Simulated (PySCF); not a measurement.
**C4H5N3: density, localisation and related maps**

| atom | x (Å) | y (Å) | z (Å) |
| --- | --- | --- | --- |
| C | -2.2742 | 0.2538 | -0.0771 |
| C | -1.2033 | -0.4922 | 0.1387 |
| N | 0.0924 | -0.0076 | -0.0002 |
| C | 1.2547 | -0.6838 | 0.1970 |
| C | 2.2334 | 0.2397 | -0.0707 |
| N | 1.6304 | 1.3999 | -0.4068 |
| N | 0.3673 | 1.2487 | -0.3636 |
| H | -2.1730 | 1.2829 | -0.3735 |
| H | -3.2640 | -0.1464 | 0.0389 |
| H | -1.2489 | -1.5301 | 0.4391 |
| H | 1.2880 | -1.7108 | 0.4940 |
| H | 3.2985 | 0.1451 | -0.0419 |

Geometry: GFN2-xTB.

All numbers below come from PBE0/pcSseg-1, SCF density, gas phase, non-relativistic in PySCF 2.14.0.

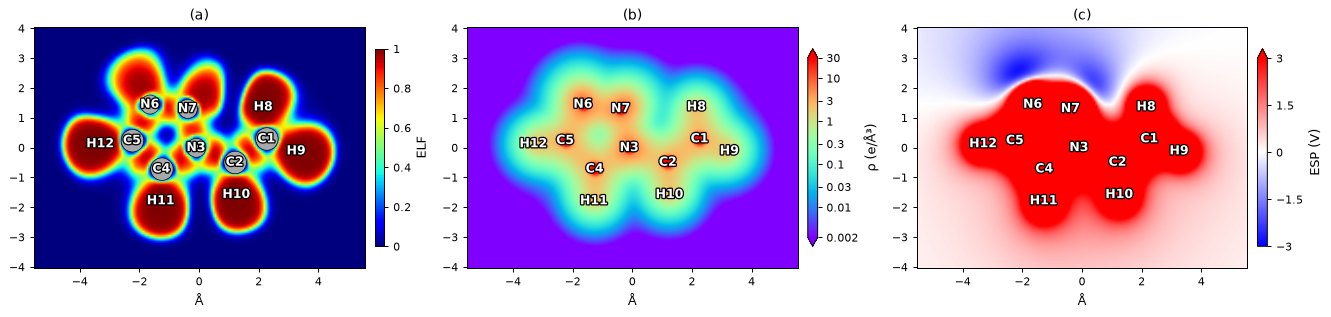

Figure 1. (a) electron localisation function; (b) total electron density; (c) molecular electrostatic potential on the molecular plane. Grey discs cover the atomic cores in the ELF map.

Q: Describe what can be read from this map.

A: Atoms in the plane: C, N and H. N–N (1.27 Å): the density is about 3 e/Å³ at the midpoint; the ELF peaks at about 0.90 between the atoms: localised, covalent bonding. C–C (1.32 Å): ρ is about 2.3 e/Å³ halfway; the ELF peaks at about 0.95 between the atoms: a multiple bond. C–N (1.35 Å): ρ is about 2.4 e/Å³ halfway; the ELF peaks at about 0.90 between the atoms (a covalent bond). C–H (1.07 Å): ρ at the midpoint is about 2.1 e/Å³; the ELF climbs to about 1 towards the hydrogen, as it does in any bond to H (an ordinary covalent bond to hydrogen). N–N (1.34 Å): the density is about 2.6 e/Å³ at the midpoint; the ELF peaks at about 0.90 between the atoms (a covalent bond). The ELF also peaks beside N7 and N6, away from the bonds: lone-pair regions. In this plane, outside the dense part of the molecule, the potential is most negative (−2.8 V) near N6.

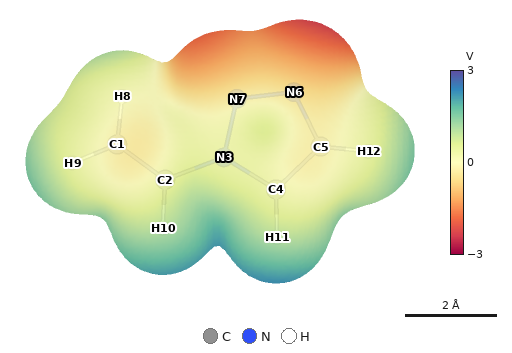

Figure 2. The molecular electrostatic potential painted on the density surface at 0.004 e/bohr³, seen across its widest extent; red is negative and blue positive.

Q: Which sites attract a positive test charge, and which a negative one?

A: A positive charge is drawn to the negative regions and a negative charge to the positive ones. The most negative region (about −2.3 V) lies over N6, the most positive (about +2.2 V) over H11. N6 is a likely acceptor of a hydrogen bond.

Q: What dipole moment does the calculation give?

A: Its dipole moment is 4.21 D.

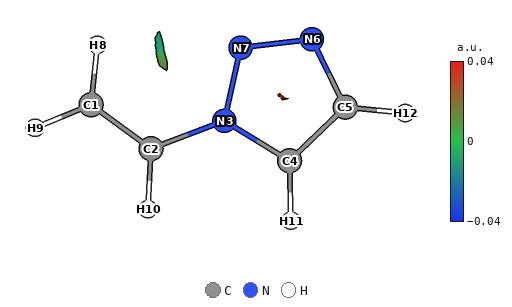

Figure 3. Non-covalent interaction (NCI) plot: the surface where the reduced density gradient is 0.5, for densities under 0.05 a.u., coloured by sign(λ₂)ρ; seen across its widest extent.

Q: Which non-covalent interactions does the plot reveal?

A: Between H8 and C1 on one side and N7 and N3 on the other: a weak contact, attractive (blue-green) on one side and crowded (olive to red) on the other.

The PBE0/pcSseg-1 NMR shielding run behind this (12 atoms in its input) took 17 s of wall time on one thread of Intel Xeon Platinum 8581C, with a peak memory of 0.69 GiB. The host was shared with other jobs.
